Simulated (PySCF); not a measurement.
## C₆H₉NO: NMR shielding calculation

System: C₆H₉NO.
Method: GIAO BP86/pcSseg-1 NMR shielding, non-relativistic, gas phase (PySCF 2.14.0).

The geometry comes from this level: GFN2-xTB. It belongs to a series of runs on one base structure; here: BP86/pcSseg-1; guess huckel. Figures and captions count atoms from 1; the log counts them from 0 in places.

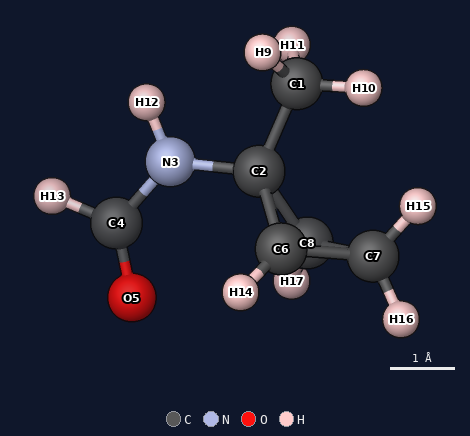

The input geometry (ball-and-stick view, seen at a tilt; atoms are numbered from 1 in the order of the input).

### Input
```
{"job": {"kind": "nmr", "xc": "BP86", "basis": "pcSseg-1", "pop": true, "scf": {"guess": "huckel"}}, "charge": 0, "multiplicity": 1}
C     -0.397045     1.534335     0.900476
C     -0.172967     0.233536     0.157385
N     -1.453851    -0.391936    -0.096359
C     -1.697075    -1.493924    -0.832677
O     -0.903512    -2.159905    -1.445893
C      0.977972    -0.688245     0.432394
C      2.086657     0.210564    -0.006116
C      0.888607     0.043288    -0.881186
H     -0.893421     1.339600     1.850377
H      0.539149     2.040355     1.105647
H     -1.021401     2.197955     0.304136
H     -2.236268     0.041633     0.367567
H     -2.779714    -1.737752    -0.818648
H      0.979136    -1.728992     0.675370
H      2.272927     1.146750     0.505046
H      2.996003    -0.274217    -0.338681
H      0.807803    -0.301012    -1.888747
```

The first line tells a small driver script what to run in PySCF; the rest is the geometry in Å.

Launch command:
```bash
OMP_NUM_THREADS=1 python <driver script> task.json out
```

### Output
```
final grid: 137800 points
cycle   1  E = -348.2368806414  dE =  1.182e+01  |g| = 6.114e+00  |ddm| = 8.349e+00
cycle   2  E = -209.8006634856  dE =  1.384e+02  |g| = 2.096e+01  |ddm| = 4.940e+01
cycle   3  E = -320.1478599584  dE = -1.103e+02  |g| = 1.138e+01  |ddm| = 4.114e+01
cycle   4  E = -360.5530217976  dE = -4.041e+01  |g| = 4.159e+00  |ddm| = 3.804e+01
cycle   5  E = -358.5094604286  dE =  2.044e+00  |g| = 3.389e+00  |ddm| = 1.231e+01
cycle   6  E = -363.1886489384  dE = -4.679e+00  |g| = 1.689e+00  |ddm| = 1.247e+01
cycle   7  E = -363.7758542349  dE = -5.872e-01  |g| = 8.196e-01  |ddm| = 2.154e+00
cycle   8  E = -363.8705671199  dE = -9.471e-02  |g| = 4.950e-01  |ddm| = 9.190e-01
cycle   9  E = -363.9195055017  dE = -4.894e-02  |g| = 8.984e-02  |ddm| = 4.450e-01
cycle  10  E = -363.9205588091  dE = -1.053e-03  |g| = 5.974e-02  |ddm| = 1.323e-01
cycle  11  E = -363.9213796180  dE = -8.208e-04  |g| = 9.998e-03  |ddm| = 6.047e-02
cycle  12  E = -363.9214013773  dE = -2.176e-05  |g| = 3.170e-03  |ddm| = 1.323e-02
cycle  13  E = -363.9214031165  dE = -1.739e-06  |g| = 1.794e-03  |ddm| = 4.787e-03
cycle  14  E = -363.9214038172  dE = -7.006e-07  |g| = 4.653e-04  |ddm| = 2.116e-03
cycle  15  E = -363.9214038713  dE = -5.409e-08  |g| = 1.475e-04  |ddm| = 5.730e-04
cycle  16  E = -363.9214038765  dE = -5.274e-09  |g| = 2.351e-05  |ddm| = 1.747e-04
cycle  17  E = -363.9214038765  dE =  1.739e-11  |g| = 2.592e-05  |ddm| = 4.657e-05
converged SCF energy = -363.9214038765

GIAO shielding tensors (ppm)
atom      isotropic    diamagn.    paramagn.     s11        s22        s33       span
  0 C      168.630     247.561     -78.931    151.709    165.603    188.579     36.870
  1 C      118.167     247.909    -129.742     99.683    106.963    147.856     48.173
  2 N      104.756     329.754    -224.998     -0.193    116.837    197.622    197.816
  3 C       26.237     243.742    -217.505    -68.222     65.134     81.800    150.022
  4 O      -88.076     404.612    -492.688   -392.530   -190.257    318.558    711.088
  5 C      170.890     251.688     -80.799    131.511    183.023    198.135     66.625
  6 C      157.403     257.330     -99.927    140.541    157.643    174.025     33.484
  7 C      170.453     251.356     -80.903    132.638    181.881    196.840     64.202
  8 H       30.993      30.399       0.594     26.854     28.439     37.687     10.834
  9 H       30.372      30.638      -0.266     23.516     31.163     36.435     12.919
 10 H       30.867      30.263       0.604     26.704     28.312     37.586     10.882
 11 H       27.479      34.992      -7.513     23.032     28.123     31.281      8.250
 12 H       23.415      25.484      -2.070     18.577     23.117     28.550      9.973
 13 H       29.666      33.229      -3.563     23.296     27.969     37.733     14.437
 14 H       30.950      32.833      -1.883     23.605     30.360     38.885     15.280
 15 H       30.214      30.310      -0.096     24.695     26.567     39.381     14.686
 16 H       28.943      33.190      -4.246     21.764     27.723     37.343     15.579
```

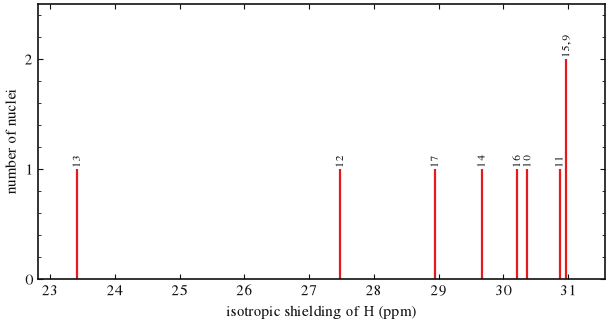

Isotropic shieldings of the hydrogen nuclei in this fixed geometry, labelled by atom number; shielding grows to the right, so chemical shift grows to the left. The least shielded is H13 (23.4 ppm), the most shielded H9 (31.0 ppm).

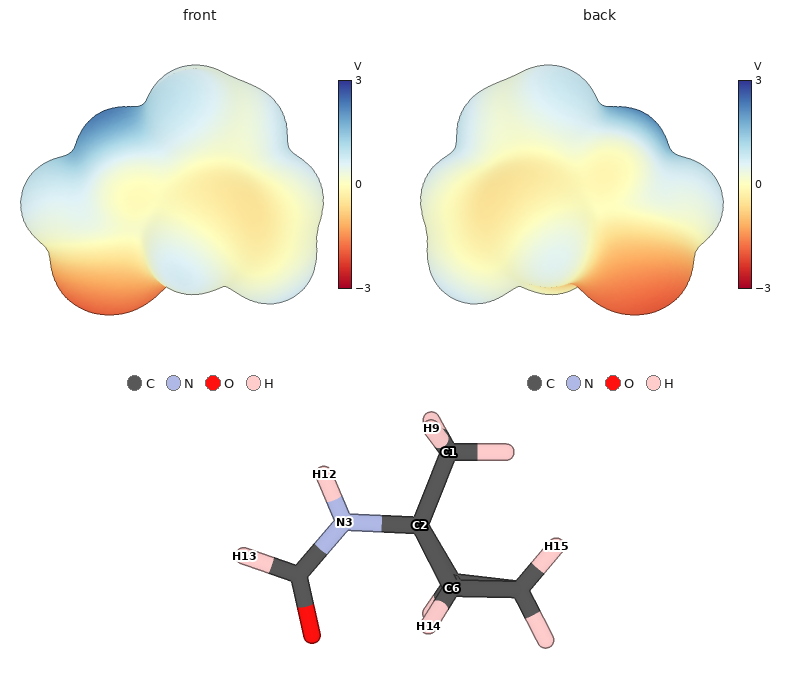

The molecular electrostatic potential painted on the density surface at 0.002 e/bohr³, seen face on and from behind; the colour scale runs from red (negative) to blue (positive). The bare structure is drawn below in the same view. Its dipole moment is 3.12 D.

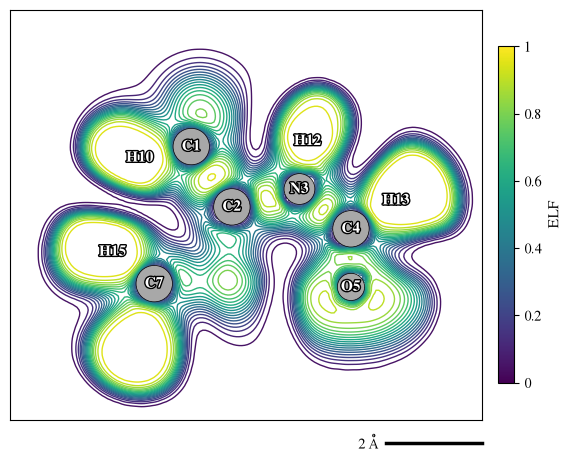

Electron localisation function on the plane of atoms C2, N3 and C4. Grey discs, where drawn, cover atomic cores. Atoms in the plane: C, N, O and H. C–O (1.20 Å): the ELF peaks at about 0.85 between the atoms (a multiple bond by its length, whose ELF region spreads away from the axis). C–N (1.35 Å): the ELF peaks at about 0.90 between the atoms (a shared electron pair). C–N (1.45 Å): the ELF peaks at about 0.95 between the atoms, which marks a shared electron pair.

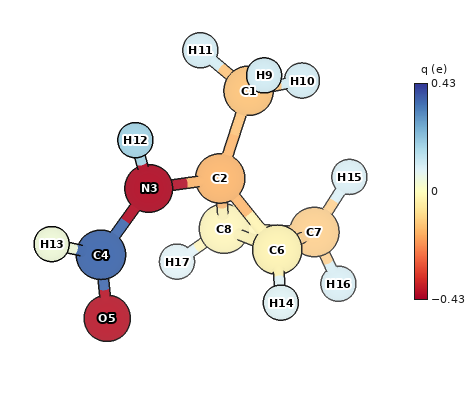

Mulliken charges, as the colour of each atom (ball-and-stick view, seen at a tilt; atoms are numbered from 1 in the order of the input; Mulliken charges depend strongly on the basis). By element: C −0.16 to +0.36, N −0.40, O −0.39 and H +0.04 to +0.18 e.

### Summary

```csv
quantity,value
outcome,converged
total energy,−363.921404 hartree
HOMO,−5.55 eV
LUMO,−0.59 eV
dipole moment,3.12 D
"isotropic shielding, C",26.2 to 170.9 ppm
"isotropic shielding, N",104.8 ppm
"isotropic shielding, O",−88.1 ppm
"isotropic shielding, H",23.4 to 31.0 ppm
hardware,"1 CPU thread, shared host"
wall time,85 s
peak memory,0.79 GiB
```

### Remarks

Settings chosen away from the usual ones: BP86/pcSseg-1; guess huckel.

Hardware used: one thread of Arm Neoverse N1. The machine was shared with other jobs.
